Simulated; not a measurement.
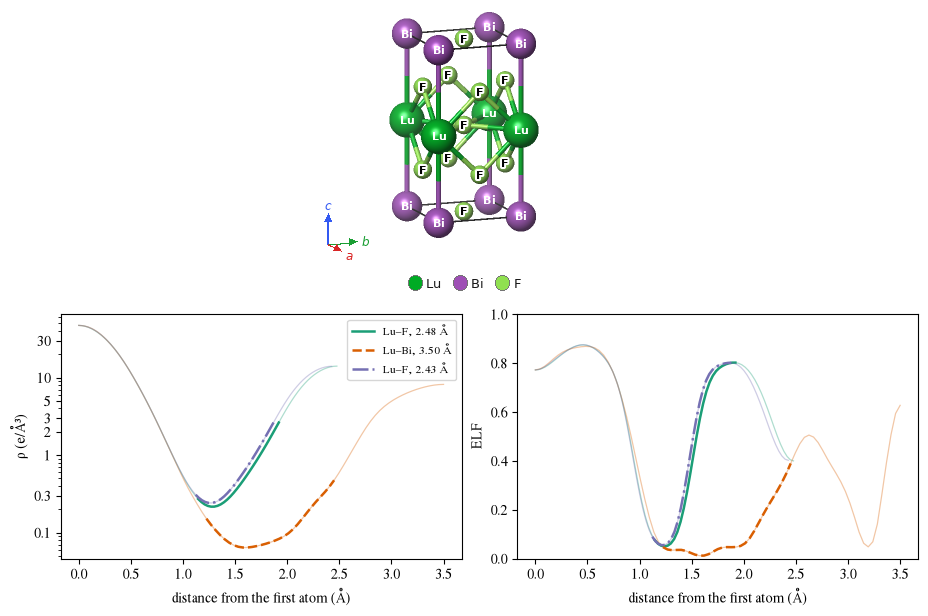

Figure 1: LuBiF6. Valence pseudo-density and ELF along straight lines between neighbouring atoms. Thin, pale parts lie inside the atomic spheres. The structure is drawn too.

Space group P4/mmm; a cell that goes back to a database of computed crystals (as listed there, or changed since), not necessarily the ambient phase; started from the TiAlNi6-123 prototype, which need not be the ambient phase.

The calculation used DFT, r2SCAN+rVV10, plane waves, PAW.

The density is the valence pseudo-density of a PAW calculation; it isn't the true density close to the nuclei.

Question: What can be read from the curves?

Answer: Lu–F (2.48 Å): ρ at the midpoint is about 0.22 e/Å³; the ELF is about 0.05 at the midpoint: no localised pair shows between them.
Lu–Bi (3.50 Å): ρ at the midpoint is about 0.07 e/Å³; the ELF is about 0.05 at the midpoint (no shared electron pair shows on this line).
Lu–F (2.43 Å): ρ is about 0.25 e/Å³ halfway; the ELF is about 0.05 at the midpoint; no shared electron pair shows on this line.

The r2SCAN+rVV10 single point behind this (8 atoms in its input) took 7.7 s of wall time on 4 threads of Intel Xeon Platinum 8488C (Sapphire Rapids), with a peak memory of 0.83 GiB. The host was shared, so the time is rough. The program was a development build.
